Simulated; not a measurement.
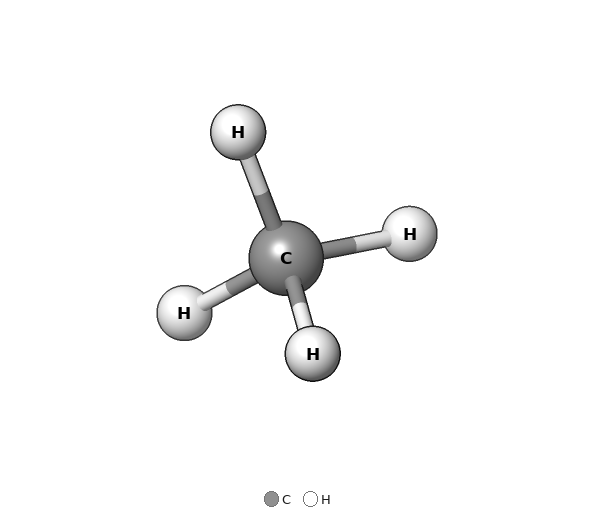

A ball-and-stick model of a molecule.

> Count the atoms of each element.

CH₄, 5 atoms: 1 carbon and 4 hydrogen.

> Which point group does it belong to?

Td.

> How many atoms are distinct by symmetry?

2: 1 C, 4 H.

> Count the bonded pairs by element.

4 C–H. Sticks follow a distance rule.

The parts below concern this one geometry. Atoms keep their numbers from picture to picture. The computed structure is the end point of a PBE0-D4/def2-TZVP optimisation.

### Geometry

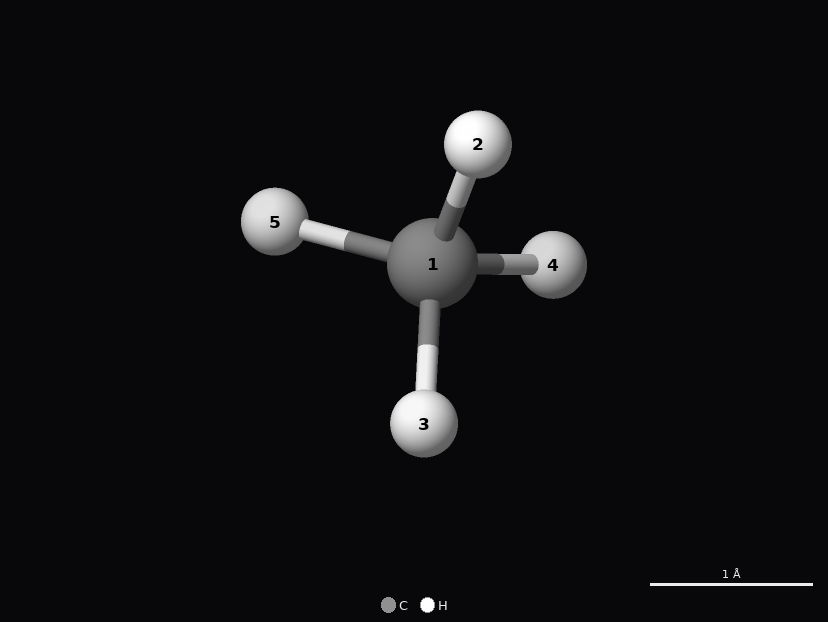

What are the angles H2–C1–H3?

```
   angle  degrees
H2–C1–H3    109.5
```

### Electronic properties

Properties computed with RKS PBE0-D4/def2-TZVPP.

What does the calculation give?

- HOMO energy (Kohn–Sham orbital): −10.98 eV
- LUMO energy (Kohn–Sham orbital): 1.70 eV
- HOMO–LUMO gap: 12.68 eV

### Thermal motion

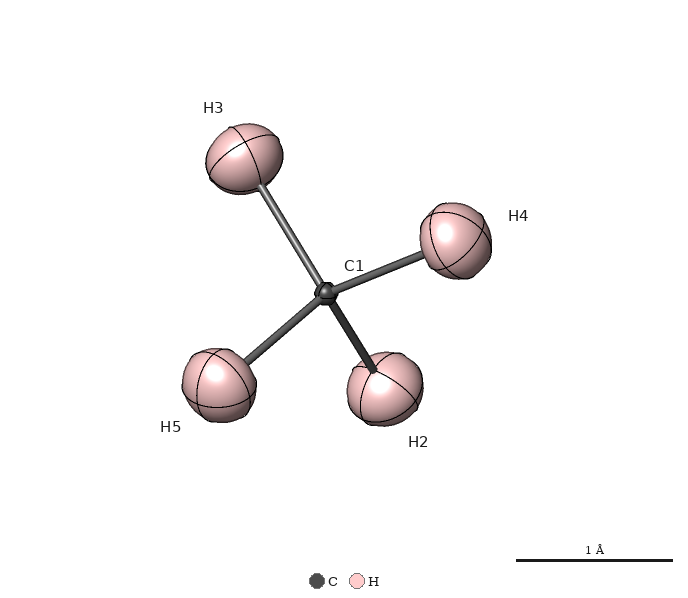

Displacement ellipsoids at the 50 % level, enlarged 2 times, from the internal vibrations of the free molecule (harmonic, no overall translation or rotation; no half-axis is drawn under 0.075 Å). Vibrations computed with RKS PBE0-D4/def2-TZVP. Temperature: 400 K.

List U_eq and the three principal root-mean-square amplitudes for each kind of atom.

```
          atom  U_eq (Å²)   rms amplitudes (Å)
            C1    0.00021  0.015, 0.015, 0.015
H2, H3, H4, H5     0.0062  0.071, 0.082, 0.082
```

### Vibrations

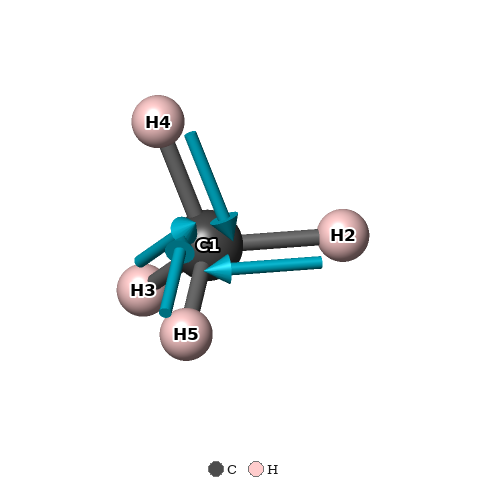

The arrows show one normal mode. Harmonic vibrations computed with RKS PBE0-D4/def2-TZVP at a stationary point of the same level.

> What kind of motion is it?

Mostly in-phase stretching of 4 C–H bonds.

> At what wavenumber does it lie?

3047 cm⁻¹; it is mode 6 of 9 counted from the lowest.

Wall time of the runs with 5 atoms in the input: PBE0-D4/def2-TZVPP, 0.55 s; PBE0-D4/def2-TZVP relaxation, 2.3 s; PBE0-D4/def2-TZVP vibrational analysis, 7.5 s. They ran on 4 threads of Intel Xeon at 2.5 GHz. Launch command: `dft run in.yaml --threads 4 --pin off --events-out ev --progress --plain --max-ram 9574MiB`. The times give a sense of scale, and aren't a controlled comparison. The hosts were shared, so the times are rough. The program was a development build.
